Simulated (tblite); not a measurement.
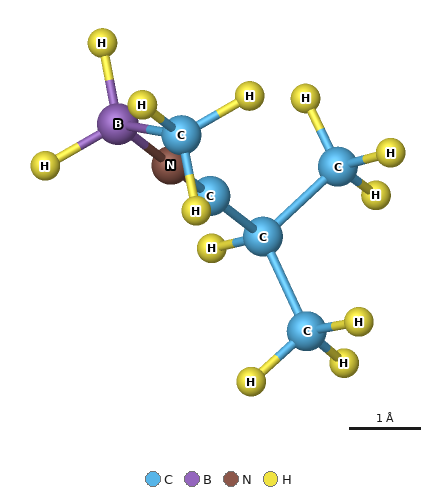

Figure 1. The structure as given in the input (ball-and-stick view, seen at an oblique angle).

**Geometry relaxation, with input and output: C$_{5}$H$_{12}$BN**

C$_{5}$H$_{12}$BN, computed with GFN2-xTB geometry optimisation, gas phase (tblite 0.8.0).

It belongs to a series of runs on one base structure; here: constitutional isomer.

### What the program printed
```
step      E/eV     max force
  0    -569.96912    1.509
  1    -570.01105    3.709
  2    -570.07773    0.815
  3    -570.10025    0.365
  4    -570.11739    0.314
  5    -570.13625    0.361
  6    -570.14657    0.288
  7    -570.15422    0.154
  8    -570.15869    0.134
  9    -570.16126    0.132
 10    -570.16276    0.088
 11    -570.16399    0.095
 12    -570.16499    0.085
 13    -570.16577    0.093
 14    -570.16637    0.064
 15    -570.16686    0.044
 16    -570.16726    0.043
 17    -570.16756    0.049
 18    -570.16774    0.036
 19    -570.16786    0.035
 20    -570.16796    0.027
 21    -570.16808    0.037
 22    -570.16820    0.035
 23    -570.16833    0.024
 24    -570.16845    0.029
 25    -570.16856    0.031
 26    -570.16871    0.031
 27    -570.16891    0.032
 28    -570.16916    0.040
 29    -570.16940    0.036
 30    -570.16960    0.028
 31    -570.16976    0.033
 32    -570.16991    0.033
 33    -570.17004    0.027
 34    -570.17017    0.028
 35    -570.17028    0.025
 36    -570.17038    0.025
 37    -570.17050    0.029
 38    -570.17067    0.046
 39    -570.17090    0.051
 40    -570.17116    0.035
 41    -570.17140    0.036
 42    -570.17162    0.041
 43    -570.17185    0.064
 44    -570.17210    0.062
 45    -570.17233    0.035
 46    -570.17249    0.026
 47    -570.17259    0.029
 48    -570.17266    0.031
 49    -570.17272    0.019
 50    -570.17276    0.014
 51    -570.17279    0.015
 52    -570.17282    0.024
 53    -570.17288    0.027
 54    -570.17296    0.026
 55    -570.17305    0.026
 56    -570.17315    0.022
 57    -570.17327    0.031
 58    -570.17337    0.032
 59    -570.17345    0.019
 60    -570.17350    0.015
 61    -570.17353    0.013
 62    -570.17356    0.014
 63    -570.17360    0.014
 64    -570.17364    0.014
 65    -570.17367    0.013
 66    -570.17371    0.017
 67    -570.17376    0.022
 68    -570.17383    0.020
 69    -570.17389    0.020
 70    -570.17394    0.016
 71    -570.17400    0.016
 72    -570.17407    0.019
 73    -570.17413    0.016
 74    -570.17416    0.013
 75    -570.17419    0.012
 76    -570.17421    0.012
 77    -570.17423    0.010
 78    -570.17425    0.009
```

### Trajectory as extended XYZ (Å, eV, eV/Å), 6 of the 79 frames kept, from step=0 to step=78
```
19
Properties=species:S:1:pos:R:3:forces:R:3 step=0 energy=-569.96912
C    -3.1123    0.0787    0.5413   -0.2320  -0.1060   0.9540
B    -2.3710    0.4897   -0.8192    0.2150  -0.0350  -0.3580
N    -0.8953    0.2590   -0.6521   -1.3550   0.2860  -0.3060
C     0.2323    0.0963   -0.5419    1.4630  -0.3070   0.2060
C     1.6766   -0.1344   -0.3686   -0.5360   0.2300  -0.4570
C     2.2901    1.0072    0.4329    0.3760   0.6270   0.4640
C     1.9287   -1.4797    0.2948   -0.0690  -0.7790   0.6200
H    -2.7417    0.7084    1.3869   -0.4710  -0.6500  -0.4340
H    -4.2063    0.2458    0.4230    0.8250  -0.1550   0.2500
H    -2.9445   -0.9910    0.7740   -0.2100   0.6130   0.1370
H    -2.7772   -0.1829   -1.7109    0.3660  -0.1910  -0.2250
H    -2.5707    1.6315   -1.0497    0.3920   0.3380  -0.1000
H     2.1363   -0.1441   -1.3759   -0.2180   0.0170   0.1910
H     1.8533    1.0539    1.4502    0.2440  -0.0220  -0.5810
H     3.3884    0.8658    0.5337   -0.7430   0.0290  -0.0770
H     2.1208    1.9803   -0.0645    0.0510  -0.4910   0.2690
H     1.4936   -2.2995   -0.3090    0.2050   0.4190   0.3950
H     3.0186   -1.6706    0.3932   -0.7150   0.1970  -0.0500
H     1.4707   -1.5051    1.3179    0.4100  -0.0210  -0.8980
19
Properties=species:S:1:pos:R:3:forces:R:3 step=16 energy=-570.16726
C    -3.0893    0.0713    0.5631   -0.0050  -0.0080   0.0020
B    -2.3454    0.4902   -0.8323   -0.0370   0.0000   0.0190
N    -0.9070    0.2652   -0.6563   -0.0210   0.0110  -0.0120
C     0.2221    0.0903   -0.5250    0.0260  -0.0080   0.0090
C     1.6393   -0.1253   -0.3736    0.0260  -0.0180   0.0270
C     2.2673    1.0164    0.4336   -0.0100   0.0030  -0.0080
C     1.8994   -1.4799    0.2950    0.0040  -0.0110  -0.0080
H    -2.7517    0.6662    1.4098    0.0190   0.0100   0.0010
H    -4.1598    0.2298    0.4620   -0.0020   0.0000   0.0080
H    -2.9398   -0.9770    0.8158    0.0190  -0.0070  -0.0080
H    -2.6584   -0.2019   -1.7526   -0.0010  -0.0350  -0.0240
H    -2.4481    1.6526   -1.0823    0.0050   0.0430   0.0030
H     2.0758   -0.1344   -1.3805    0.0120   0.0020  -0.0210
H     1.8413    1.0570    1.4330   -0.0110  -0.0100   0.0100
H     3.3384    0.8507    0.5179    0.0100   0.0210   0.0090
H     2.0984    1.9730   -0.0532   -0.0070   0.0230  -0.0130
H     1.4734   -2.2904   -0.2900   -0.0200  -0.0130  -0.0200
H     2.9712   -1.6390    0.3817    0.0100  -0.0190   0.0060
H     1.4629   -1.5055    1.2900   -0.0170   0.0140   0.0200
19
Properties=species:S:1:pos:R:3:forces:R:3 step=31 energy=-570.16976
C    -3.0632    0.0682    0.5675    0.0000   0.0020  -0.0080
B    -2.3406    0.4957   -0.8374    0.0160  -0.0010  -0.0070
N    -0.8971    0.2746   -0.6709   -0.0290   0.0070  -0.0140
C     0.2307    0.0904   -0.5394   -0.0270  -0.0050  -0.0060
C     1.6465   -0.1299   -0.3737   -0.0220   0.0020   0.0010
C     2.2520    1.0238    0.4348   -0.0020  -0.0050   0.0020
C     1.8839   -1.4883    0.2970    0.0000   0.0050   0.0020
H    -2.7168    0.6648    1.4100    0.0210  -0.0100  -0.0040
H    -4.1364    0.2189    0.4858   -0.0040   0.0020  -0.0090
H    -2.9019   -0.9804    0.8129    0.0210   0.0080   0.0030
H    -2.6534   -0.2003   -1.7578   -0.0040   0.0000   0.0150
H    -2.4498    1.6599   -1.0858    0.0050  -0.0100   0.0150
H     2.0937   -0.1407   -1.3764    0.0150  -0.0030   0.0030
H     1.8203    1.0581    1.4322   -0.0060  -0.0150   0.0070
H     3.3266    0.8869    0.5251    0.0070  -0.0060  -0.0010
H     2.0607    1.9754   -0.0555    0.0100   0.0000  -0.0020
H     1.4393   -2.2886   -0.2898    0.0010   0.0030  -0.0030
H     2.9513   -1.6742    0.3863    0.0080   0.0110  -0.0020
H     1.4442   -1.5050    1.2912   -0.0080   0.0160   0.0090
19
Properties=species:S:1:pos:R:3:forces:R:3 step=47 energy=-570.17259
C    -2.9970    0.0596    0.5736   -0.0020  -0.0020   0.0060
B    -2.3432    0.5031   -0.8589    0.0240   0.0040  -0.0160
N    -0.8967    0.2823   -0.7392    0.0040   0.0010   0.0060
C     0.2282    0.0943   -0.5903    0.0010  -0.0090   0.0030
C     1.6381   -0.1306   -0.3852   -0.0030   0.0040   0.0100
C     2.2234    1.0197    0.4430   -0.0010   0.0030   0.0070
C     1.8513   -1.4821    0.3073   -0.0060   0.0040   0.0000
H    -2.6221    0.6590    1.4012    0.0080   0.0040   0.0080
H    -4.0747    0.1928    0.5369   -0.0090  -0.0030   0.0070
H    -2.8043   -0.9857    0.8081    0.0010  -0.0100   0.0030
H    -2.6942   -0.1861   -1.7686   -0.0070   0.0010  -0.0060
H    -2.4623    1.6693   -1.0864   -0.0100   0.0050  -0.0090
H     2.1194   -0.1487   -1.3721   -0.0060  -0.0010   0.0090
H     1.7801    1.0327    1.4359   -0.0070   0.0000   0.0050
H     3.2981    0.8900    0.5440    0.0000   0.0030  -0.0030
H     2.0280    1.9778   -0.0327    0.0160  -0.0050  -0.0160
H     1.3981   -2.2865   -0.2672    0.0140   0.0010  -0.0100
H     2.9159   -1.6794    0.4084   -0.0100   0.0010  -0.0050
H     1.4042   -1.4723    1.2986   -0.0080  -0.0020   0.0000
19
Properties=species:S:1:pos:R:3:forces:R:3 step=62 energy=-570.17356
C    -2.9738    0.0556    0.5764    0.0040   0.0000   0.0010
B    -2.3471    0.5057   -0.8687   -0.0140   0.0020   0.0020
N    -0.8997    0.2901   -0.7588    0.0110   0.0000   0.0020
C     0.2227    0.0992   -0.5951    0.0040  -0.0020  -0.0020
C     1.6305   -0.1289   -0.3801    0.0060   0.0000  -0.0060
C     2.2184    1.0212    0.4466    0.0000  -0.0010   0.0000
C     1.8381   -1.4823    0.3099   -0.0020   0.0010   0.0020
H    -2.5811    0.6537    1.3973   -0.0050  -0.0010   0.0000
H    -4.0532    0.1833    0.5661    0.0120   0.0000  -0.0040
H    -2.7696   -0.9898    0.8026   -0.0070   0.0000   0.0020
H    -2.7086   -0.1838   -1.7742    0.0060  -0.0010   0.0070
H    -2.4773    1.6712   -1.0952   -0.0010  -0.0030   0.0030
H     2.1166   -0.1493   -1.3645   -0.0010   0.0010   0.0010
H     1.7617    1.0522    1.4333   -0.0050  -0.0030  -0.0080
H     3.2899    0.8776    0.5635   -0.0070   0.0040   0.0020
H     2.0447    1.9756   -0.0451    0.0080  -0.0040   0.0030
H     1.4038   -2.2859   -0.2802    0.0040   0.0020   0.0020
H     2.9021   -1.6724    0.4296   -0.0060  -0.0010   0.0000
H     1.3722   -1.4837    1.2927   -0.0070   0.0060  -0.0070
19
Properties=species:S:1:pos:R:3:forces:R:3 step=78 energy=-570.17425
C    -2.9488    0.0494    0.5849   -0.0010  -0.0010  -0.0010
B    -2.3457    0.5050   -0.8683    0.0050   0.0000   0.0000
N    -0.8948    0.3028   -0.7740   -0.0010  -0.0050  -0.0020
C     0.2283    0.1093   -0.6184    0.0010  -0.0010   0.0030
C     1.6327   -0.1258   -0.3900    0.0000  -0.0010   0.0020
C     2.2124    1.0212    0.4460   -0.0010   0.0020  -0.0030
C     1.8188   -1.4783    0.3079   -0.0020  -0.0030  -0.0020
H    -2.5453    0.6447    1.4026    0.0000   0.0000   0.0000
H    -4.0276    0.1782    0.5891   -0.0050  -0.0010   0.0010
H    -2.7432   -0.9971    0.8048    0.0000   0.0000   0.0020
H    -2.7086   -0.1912   -1.7679   -0.0020   0.0020   0.0020
H    -2.4932    1.6682   -1.0936    0.0020  -0.0010  -0.0010
H     2.1323   -0.1512   -1.3670    0.0050   0.0020   0.0000
H     1.7242    1.0653    1.4168    0.0010   0.0020   0.0010
H     3.2772    0.8635    0.5981    0.0010  -0.0010   0.0000
H     2.0686    1.9740   -0.0575    0.0030   0.0080   0.0010
H     1.4065   -2.2832   -0.2956   -0.0050  -0.0040  -0.0020
H     2.8779   -1.6675    0.4648    0.0020   0.0010  -0.0010
H     1.3184   -1.4780    1.2734   -0.0040   0.0010   0.0020
```

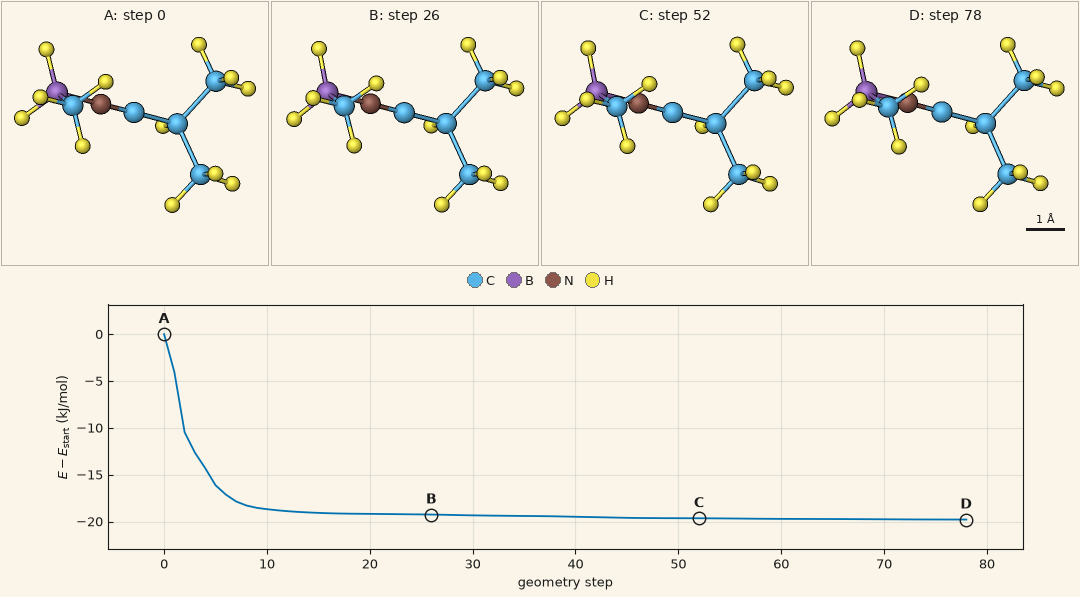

Figure 2. Frames of the relaxation (ball-and-stick view, seen at a tilt) above the curves, on which the letters mark them (steps are counted from 0).

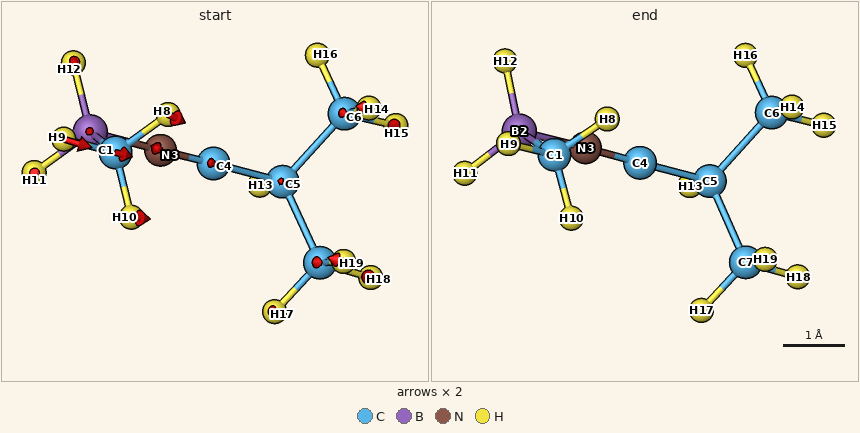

Figure 3. Before (left) and after (right) the relaxation, at one scale (ball-and-stick view, seen at a tilt). The red arrows give the displacements, magnified 2 times. The largest move after the best rigid fit is that of H9, 0.25 Å. Largest moves by element: H 0.25 Å, C 0.17 Å, N 0.13 Å, B 0.06 Å. Among the contacts that change: C1–B2 1.603 → 1.638 Å, B2–N3 1.503 → 1.468 Å, C4–C5 1.473 → 1.442 Å, C1–H8 1.118 → 1.089 Å. Among the angles that change: N3–B2–H12 109.6° → 105.6°, N3–B2–H11 109.4° → 105.6°, C1–B2–H11 109.5° → 113.2°. After 78 geometry steps the energy has fallen by 19.8 kJ/mol. The largest force component goes from 1.5 to 0.008 eV/Å. (Atoms are counted from 1 in the order of the input.)

The run was set up as follows.

### The input
```
{"job": {"kind": "relax", "xc": "GFN2-xTB", "basis": "xTB"}, "charge": 0, "multiplicity": 1}
C     -3.112300     0.078700     0.541300
B     -2.371000     0.489700    -0.819200
N     -0.895300     0.259000    -0.652100
C      0.232300     0.096300    -0.541900
C      1.676600    -0.134400    -0.368600
C      2.290100     1.007200     0.432900
C      1.928700    -1.479700     0.294800
H     -2.741700     0.708400     1.386900
H     -4.206300     0.245800     0.423000
H     -2.944500    -0.991000     0.774000
H     -2.777200    -0.182900    -1.710900
H     -2.570700     1.631500    -1.049700
H      2.136300    -0.144100    -1.375900
H      1.853300     1.053900     1.450200
H      3.388400     0.865800     0.533700
H      2.120800     1.980300    -0.064500
H      1.493600    -2.299500    -0.309000
H      3.018600    -1.670600     0.393200
H      1.470700    -1.505100     1.317900
```

The first line tells a small driver script what to run in tblite; the rest is the geometry in Å.

Launch command:
```bash
OMP_NUM_THREADS=1 python <driver script> task.json out
```

### Key numbers

| quantity | value |
| --- | --- |
| outcome | converged |
| total energy | −570.1743 eV |
| hardware | 1 CPU thread, shared host |
| wall time | 0.69 s |
| peak memory | 0.18 GiB |

Hardware: one thread of Arm Neoverse N1. The machine was shared with other jobs.
